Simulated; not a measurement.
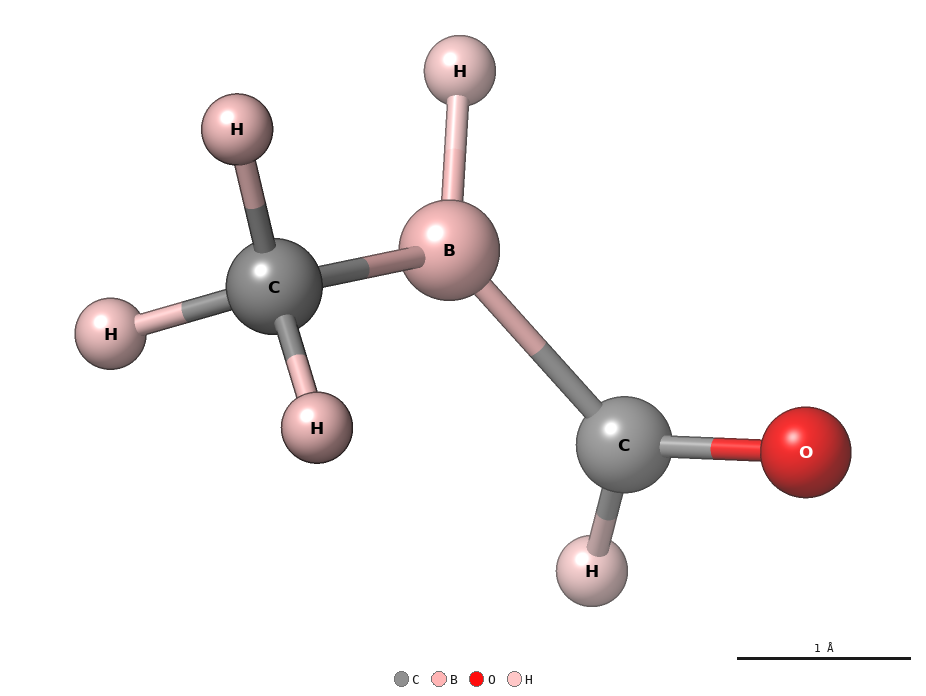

Atoms fade into the background with distance from the viewer. The computed structure is the end point of a PBE0-D4/def2-TZVP optimisation. No frequency run is at hand to confirm it as a minimum. Masses are those of the most abundant isotopes; constants are for the rigid equilibrium geometry.

Question: What kind of rotor is it, and what are its rotational constants in MHz?

Answer: An asymmetric top (C1): A = 22992, B = 4468, C = 4203 MHz. Ray's parameter κ is −0.97, close to the prolate limit.

Cost: the PBE0-D4/def2-TZVP run behind this (9 atoms in its input) took 53 s of wall time on 2 threads of Intel Xeon 6975P-C. The host was shared, so the time is rough. The program was a development build.
